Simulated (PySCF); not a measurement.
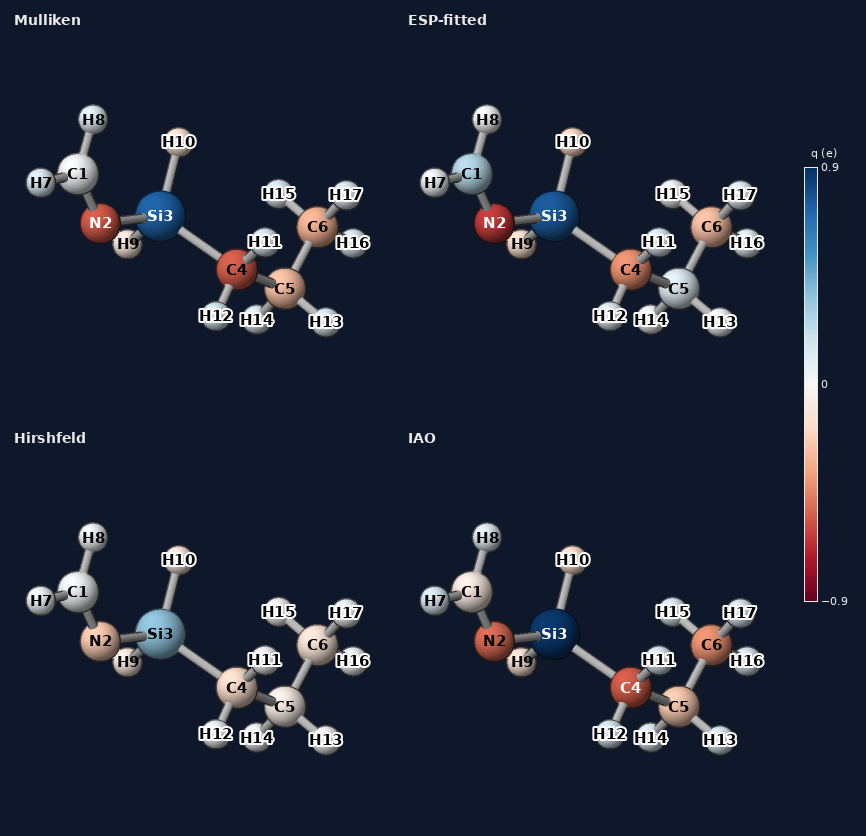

Atomic charges of one calculation by 4 schemes, on one colour scale. The computed structure is the end point of a PBE0-D3(BJ)/def2-SVP optimisation. No frequency run is at hand to confirm it as a minimum. Computed with PBE0/pcSseg-1 (PySCF 2.14.0).

Question. On which atom do the schemes disagree most?

Answer. On Si3 (from 0.36 to 0.87 e).

List the charges (e), one line for each set of equivalent atoms.

```json
{"atom": "C1", "Mulliken": "0.02", "ESP-fitted": "0.26", "Hirshfeld": "0.02", "IAO": "−0.08"}
{"atom": "N2", "Mulliken": "−0.55", "ESP-fitted": "−0.63", "Hirshfeld": "−0.24", "IAO": "−0.51"}
{"atom": "Si3", "Mulliken": "0.73", "ESP-fitted": "0.76", "Hirshfeld": "0.36", "IAO": "0.87"}
{"atom": "C4", "Mulliken": "−0.54", "ESP-fitted": "−0.40", "Hirshfeld": "−0.16", "IAO": "−0.54"}
{"atom": "C5", "Mulliken": "−0.26", "ESP-fitted": "0.11", "Hirshfeld": "−0.06", "IAO": "−0.24"}
{"atom": "C6", "Mulliken": "−0.30", "ESP-fitted": "−0.27", "Hirshfeld": "−0.11", "IAO": "−0.41"}
{"atom": "H7", "Mulliken": "0.12", "ESP-fitted": "0.05", "Hirshfeld": "0.05", "IAO": "0.14"}
{"atom": "H8", "Mulliken": "0.10", "ESP-fitted": "0.01", "Hirshfeld": "0.04", "IAO": "0.10"}
{"atom": "H9", "Mulliken": "−0.09", "ESP-fitted": "−0.14", "Hirshfeld": "−0.08", "IAO": "−0.13"}
{"atom": "H10", "Mulliken": "−0.12", "ESP-fitted": "−0.18", "Hirshfeld": "−0.09", "IAO": "−0.16"}
{"atom": "H11", "Mulliken": "0.14", "ESP-fitted": "0.12", "Hirshfeld": "0.04", "IAO": "0.14"}
{"atom": "H12", "Mulliken": "0.15", "ESP-fitted": "0.10", "Hirshfeld": "0.04", "IAO": "0.15"}
{"atom": "H13", "Mulliken": "0.12", "ESP-fitted": "0.01", "Hirshfeld": "0.04", "IAO": "0.13"}
{"atom": "H14", "Mulliken": "0.12", "ESP-fitted": "0.01", "Hirshfeld": "0.04", "IAO": "0.13"}
{"atom": "H15", "Mulliken": "0.12", "ESP-fitted": "0.05", "Hirshfeld": "0.04", "IAO": "0.13"}
{"atom": "H16", "Mulliken": "0.12", "ESP-fitted": "0.08", "Hirshfeld": "0.04", "IAO": "0.14"}
{"atom": "H17", "Mulliken": "0.11", "ESP-fitted": "0.07", "Hirshfeld": "0.04", "IAO": "0.13"}
```

Time and hardware: the PBE0/pcSseg-1 NMR shielding run behind this (17 atoms in its input) took 30 s on one thread (processor not recorded).
